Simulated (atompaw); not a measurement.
**A PAW (atompaw) potential for Tm, from input to tests**

Do these settings give a usable potential? It is generated, then checked for scattering, ghosts and hardness.

Method: atompaw 4.2.0.5, LDA (PW92), scalar-relativistic.

**1. The atom and the settings**

Typed settings, in words:

- element: thulium (Tm, Z = 69)
- type: PAW
- frozen core: [Kr]
- valence charge: 33
- reference configuration: 4d10 4f13 5s2 5p6 5d0 6s1 6p0 (charge +1)
- partial waves: 5s (bound): rc 2.15 bohr; 6s (bound): rc 2.15 bohr; 5p (bound): rc 1.50 bohr; 6p (bound, empty): rc 2.15 bohr; 4d (bound): rc 0.80 bohr; 5d (bound, empty): rc 2.15 bohr; 4f (bound): rc 1.20 bohr; 4f channel at -0.05 Ry: rc 1.20 bohr
- local potential: troulliermartins scheme with l = 4 at -0.5 Ry, radius 1.70 bohr
- core correction: smooth core density matched at 2.10 bohr
- augmentation charge: gaussian compensation charge, radius 1.60 bohr; PAW radius 2.15 bohr; waves and projectors: custom rrkj vanderbiltortho

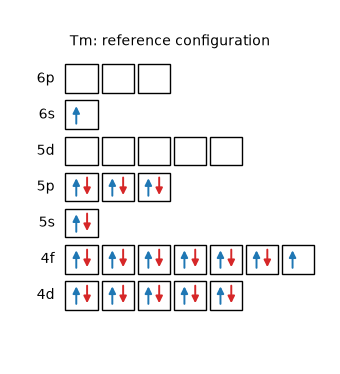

The outer shells as boxes. The arrows follow Hund's rule for the drawing; the calculation itself is spin-unpolarised.

An earlier all-electron run gives the scale for the radii.

All-electron outer shells of the reference configuration (LDA (PW92), scalar-relativistic, ld1.x):

```json
{"shell": "4s", "level (eV)": "-448.53", "outermost node (bohr)": "0.26", "outermost maximum (bohr)": "0.46"}
{"shell": "4p", "level (eV)": "-332.39", "outermost node (bohr)": "0.26", "outermost maximum (bohr)": "0.49"}
{"shell": "4d", "level (eV)": "-178.18", "outermost node (bohr)": "0.24", "outermost maximum (bohr)": "0.50"}
{"shell": "5s", "level (eV)": "-60.36", "outermost node (bohr)": "0.59", "outermost maximum (bohr)": "1.10"}
{"shell": "5p", "level (eV)": "-33.85", "outermost node (bohr)": "0.64", "outermost maximum (bohr)": "1.26"}
{"shell": "4f", "level (eV)": "-10.06", "outermost node (bohr)": "–", "outermost maximum (bohr)": "0.49"}
{"shell": "6s", "level (eV)": "-9.44", "outermost node (bohr)": "1.48", "outermost maximum (bohr)": "3.09"}
{"shell": "5d", "level (eV)": "-6.84", "outermost node (bohr)": "0.72", "outermost maximum (bohr)": "1.97"}
{"shell": "6p", "level (eV)": "-5.65", "outermost node (bohr)": "1.81", "outermost maximum (bohr)": "4.02"}
```

**2. The generation run**

File Tm.input:

```
Tm 69
LDA-PW scalarrelativistic loggrid 2001 logderivrange -15 5 501
6 6 5 4 0 0
6 0 1
6 1 0
5 2 0
4 3 13
0 0 0
c
c
c
c
v
v
c
c
c
v
v
c
v
v
v
3
2.15 1.60 1.70 2.10
n
n
n
y
-0.05
n
custom rrkj vanderbiltortho gaussian
4 -0.5 troulliermartins
2.15
2.15
1.50
2.15
0.80
2.15
1.20
1.20
PWSCFOUT
UPFDX 0.0125d0 UPFXMIN -7.d0 UPFZMESH 69.d0
END
```

On the command line:

```bash
$ atompaw < Tm.input > Tm.log
```

The output, the file Tm (summary file):

```text
 Completed calculations for Tm (AE)

 Exchange-correlation type: LDA, Perdew-Wang correlation

 Radial integration grid is logarithmic 
 r0 =   9.8597753E-05 h =   6.8032450E-03   n =      2001 rmax =   8.0000000E+01

 Scalar relativistic calculation

 AEatom converged in  56 iterations
   nz     =  69.00
   delta  =       6.644207785999E-16

 All Electron Orbital energies:         
  n  l      occupancy      energy
  1  0      2.0000000E+00 -4.3544918E+03
  2  0      2.0000000E+00 -7.3516267E+02
  3  0      2.0000000E+00 -1.6556420E+02
  4  0      2.0000000E+00 -3.2966110E+01
  5  0      2.0000000E+00 -4.4367643E+00
  6  0      1.0000000E+00 -6.9397165E-01
  2  1      6.0000000E+00 -6.4940218E+02
  3  1      6.0000000E+00 -1.3959890E+02
  4  1      6.0000000E+00 -2.4430267E+01
  5  1      6.0000000E+00 -2.4882298E+00
  6  1      0.0000000E+00 -4.1489589E-01
  3  2      1.0000000E+01 -1.0748764E+02
  4  2      1.0000000E+01 -1.3096327E+01
  5  2      0.0000000E+00 -5.0305572E-01
  4  3      1.3000000E+01 -7.3940634E-01

 Total energy
   Total                    :   -27117.56268931236264

 ---
 Completed calculations for Tm (SC)

 Exchange-correlation type: LDA, Perdew-Wang correlation

 Radial integration grid is logarithmic 
 r0 =   9.8597753E-05 h =   6.8032450E-03   n =      2001 rmax =   8.0000000E+01

 Scalar relativistic calculation

 SCatom converged in   4 iterations
   nz     =  69.00
   delta  =       3.189072371027E-16

 Valence Electron Orbital energies:         
  n  l      occupancy      energy
   5  0      2.0000000E+00 -4.4367643E+00
   6  0      1.0000000E+00 -6.9397165E-01
   5  1      6.0000000E+00 -2.4882298E+00
   6  1      0.0000000E+00 -4.1489589E-01
   4  2      1.0000000E+01 -1.3096327E+01
   5  2      0.0000000E+00 -5.0305572E-01
   4  3      1.3000000E+01 -7.3940634E-01

 Total energy
   Total                    :   -27117.56268933067258
   Valence                  :    -1648.03876092924179

 PAW parameters: 
       lmax =            3
         rc =    2.1585983729914830     
        irc =         1470
   rc_shape =    1.6001548258842593     
    rc_vloc =    1.7011989294882182     
    rc_core =    2.1006459017628774     
   Vloc: Norm-conserving Troullier-Martins with l= 4;e=  -5.0000E-01
   Projector type: RRKJ pseudization + Vanderbilt ortho.
   Gaussian compensation charge shape with gausstol =   1.0000E-04

 Number of basis functions     8
 No.   n  nodes  l      Energy         Cp coeff         Occ
  1    5    4    0   -0.4436764E+01 -0.2262530E+01  0.2000000E+01
  2    6    5    0   -0.6939716E+00 -0.3970104E+01  0.1000000E+01
  3    5    3    1   -0.2488230E+01 -0.4005231E+01  0.6000000E+01
  4    6    4    1   -0.4148959E+00 -0.2036723E+02  0.0000000E+00
  5    4    1    2   -0.1309633E+02 -0.5969152E-01  0.1000000E+02
  6    5    2    2   -0.5030557E+00  0.4255019E+01  0.0000000E+00
  7    4    0    3   -0.7394063E+00 -0.1216046E+04  0.1300000E+02
  8  999    1    3   -0.5000000E-01 -0.1251495E+04  0.0000000E+00

 Eigenvalues of overlap operator (in the basis of projectors):
    1        7.40151681E-02
    2        2.18645246E-01
    3        7.58282783E-01
    4        2.69653320E+00
    5        3.90408336E+01
    6        8.54476924E+01
    7        1.43359905E+02
    8        8.65112109E+07

 Orbital leakage outside PAW augmentation regions
   orb  is_core?  %out_of_sphere
   1 0    T           0.00
   2 0    T          -0.00
   3 0    T           0.00
   4 0    T           0.00
   5 0    F           2.88
   6 0    F          90.71
   2 1    T           0.00
   3 1    T           0.00
   4 1    T           0.00
   5 1    F          10.47
   6 1    F          95.90
   3 2    T           0.00
   4 2    F           0.00
   5 2    F          63.10
   4 3    F           2.39

 Summary of PAW energies
   Total valence energy     :  -1648.07740261061440
   Smooth energy            :    571.02620131065646
   One center               :  -2219.10360392127086
   Smooth kinetic           :    384.89524507076294
   Vloc energy              :     77.27523409668615
   Smooth exch-corr         :    -48.36741649336410
   One-center xc            :   -504.70320939638941
```

It took 19 s on 1 thread of AMD EPYC 7R13, shared host.

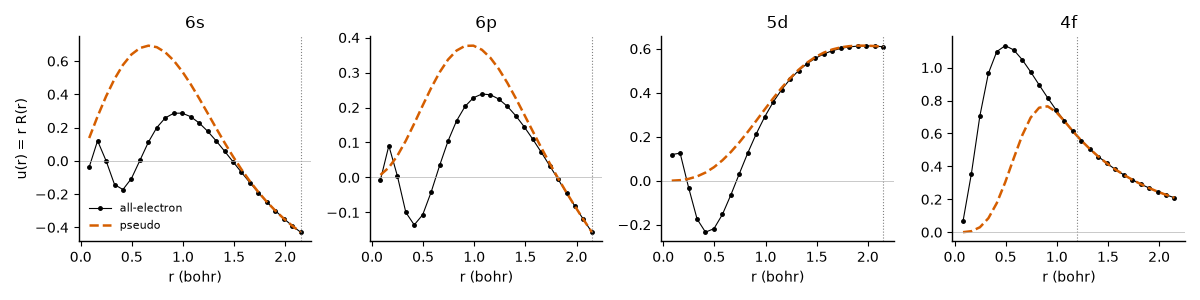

All-electron and pseudo partial waves (6s, 6p, 5d, 4f), with the matching radii dotted. The curves join 26 sampled radii, too few to resolve the innermost nodes.

**3. Logarithmic derivatives**

Taken from the files of the generation run. The phase is arctan(r·u′/u) with u = r·R, unwrapped, with energies in Ry. A pole is an energy at which the radial function vanishes at the test radius. The pseudo phase is shifted by a multiple of π to meet the all-electron one at the reference energy. Levels narrower than the energy grid can be missing from the poles. The last column is the largest difference on the grid between −1 and +1 Ry.

| channel | radius (bohr) | reference (Ry) | poles AE | poles PS | window around the reference with phases within 0.05 rad (Ry) | largest difference near zero (rad) |
| --- | --- | --- | --- | --- | --- | --- |
| s | 2.16 | -0.69 | -4.08 | -4.08, 0.30 | below 0.3 | 3.133 |
| p | 2.16 | -0.41 | -1.70 | -1.70 | the whole range | 0.000 |
| d | 2.16 | -0.50 | -13.10, 1.76 | -13.10, 1.78 | the whole range | 0.001 |
| f | 2.16 | -0.74 | -0.64 | -0.64 | the whole range | 0.000 |

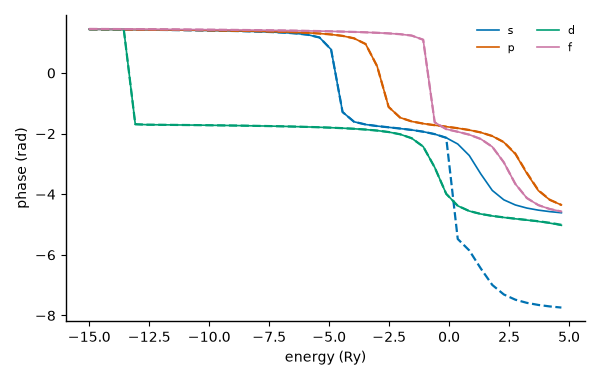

Phases by channel: all-electron solid, pseudo dashed.

**4. Cutoff and ghost test in a Bessel basis**

A separate test, outside the generator: the pseudo-atom's Hamiltonian at the reference potential is diagonalised in spherical Bessel functions j_l(qr) that vanish at 20 bohr, with q² up to the cutoff.

All-electron valence levels (Ry): 5s -4.4368, 6s -0.6940, 5p -2.4882, 6p -0.4149, 4d -13.0963, 5d -0.5031, 4f -0.7394. The lowest levels of each channel (Ry) by cutoff; the last column sums, over occupied levels, occupation times the distance from the level at 400 Ry. A positive value at high cutoff is not a bound level.

```csv
cutoff (Ry),s #1,s #2,p #1,p #2,d #1,d #2,f #1,Σ f·Δε (mRy)
8,-4.4195,-0.6551,-2.3390,-0.3775,-0.4386,-0.1288,-0.0707,136237.0
25,-4.4367,-0.6939,-2.4847,-0.4145,-0.5030,-0.1410,-0.0712,134640.1
50,-4.4368,-0.6940,-2.4881,-0.4149,-0.5033,-0.4018,-0.0716,134610.8
100,-4.4368,-0.6940,-2.4882,-0.4149,-12.3060,-0.5031,-0.7371,7932.1
180,-4.4368,-0.6940,-2.4883,-0.4149,-13.0913,-0.5031,-0.7392,51.6
300,-4.4368,-0.6940,-2.4883,-0.4149,-13.0959,-0.5031,-0.7394,3.0
400,-4.4368,-0.6940,-2.4883,-0.4149,-13.0962,-0.5031,-0.7394,0.0
```

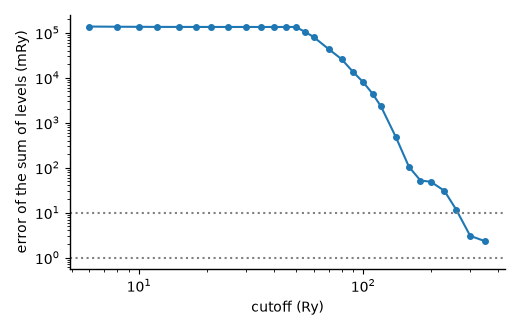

Occupation-weighted error of the valence levels against the cutoff; the dotted lines mark 10 and 1 mRy.

The sum stays within 10 mRy from 300 Ry and within 1 mRy only somewhere over 300 Ry. The sum leaves out empty levels, which can need more. Ghost test: no level below the all-electron spectrum of its channel (s, p, d, f tested).

**5. Results**

| quantity | value |
| --- | --- |
| cutoffs for 10 and 1 mRy, occupied levels | 300 Ry and over 300 Ry |
| bound ghosts | none found |
| largest phase difference near zero energy, channels read | 3.133 rad |
| lowest eigenvalue of the overlap (Bessel basis) | 0.071 (s) |
| share of valence orbitals outside the PAW sphere | 5s 3 %, 6s 91 %, 5p 10 %, 6p 96 %, 4d 0 %, 5d 63 %, 4f 2 % |
| UPF file | written |

What this shows: By its cutoff, 300 Ry for the looser tolerance, it is very hard. The tighter tolerance needs over 300 Ry, and converged work needs a cutoff nearer that. The slowest occupied level is 4d: taken alone it needs 300 Ry to come within 1 mRy, against 140 Ry for 4f. The Bessel-basis test finds no level below the valence levels. Near zero energy the largest phase difference among the channels read is 3.13 rad, in the s channel. A step near π is an extra or missing state, not a misfit of shape. The pseudo curves have a pole with no partner nearby in the atom's: s at 0.30 Ry. At positive energy that is a spurious or a displaced resonance. These are tests on the free atom; a crystal test is still owed.
